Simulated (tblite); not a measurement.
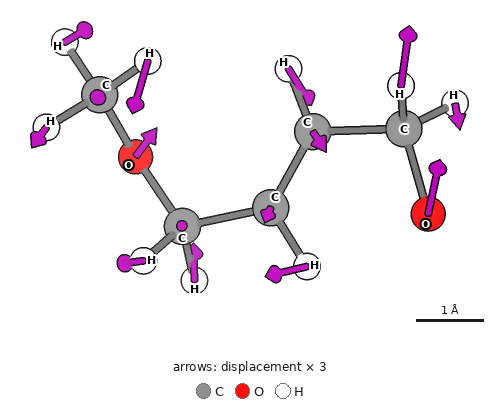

This is a relaxation of C₅H₉O₂ (multiplicity 2). The starting structure is drawn; purple arrows show the displacements, magnified 3 times. The two geometries are superimposed by the best rigid fit.

The picture is a ball-and-stick view, seen at a tilt.

Computed with GFN2-xTB geometry optimisation, gas phase in tblite. 

Q: Describe the change and its energy.

A: Over 89 geometry steps the energy falls by 56.1 kJ/mol. The largest moves after the best rigid fit, 0.46 Å, are those of O and H atoms. By element the largest moves are H 0.46 Å, O 0.45 Å, C 0.14 Å. Some distances before and after: C–O 1.389 → 1.307 Å, C–O 1.349 → 1.407 Å, C–H 1.139 → 1.088 Å, C–H 1.145 → 1.102 Å. Bond angles that change, for instance: H–C–H 111.3° → 98.7°, C–C–O 109.8° → 119.5°, O–C–H 113.0° → 105.7°.

Timing: the GFN2-xTB geometry optimisation behind this (16 atoms in its input) took 0.47 s of wall time on one thread of Arm Neoverse V1, with a peak memory of 0.18 GiB. The host was shared with other jobs, which can slow a run.
